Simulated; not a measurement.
# Relaxation around Sc on the Ga site in GaAs

Sc on the Ga site in GaAs, a crystal with space group F4̄3m: neutral, in a supercell of 54 atoms. The atoms were relaxed with r²SCAN.

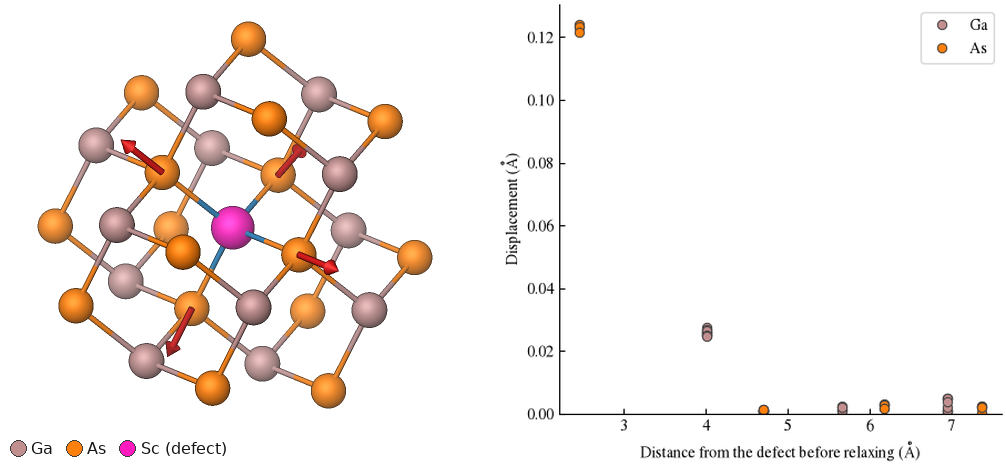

Left: the surroundings of the defect before relaxing, with arrows 12 times as long as the displacements. Right: how far each other atom moves.

The nearest neighbours of the Sc atom are four As. Their distance from it grows from 2.45 to 2.58 Å on average. The largest displacement of another atom is 0.12 Å; beyond 6.0 Å, half the shortest distance between a defect and its periodic image, no atom moves by more than 0.01 Å.

The run (relaxation of atoms, r2SCAN, ScGa26As27, 54 atoms, k-mesh 2×2×2, cutoff 500 eV) took 7.3 min on 4 threads of Intel Xeon 6975P-C (Granite Rapids), shared host.
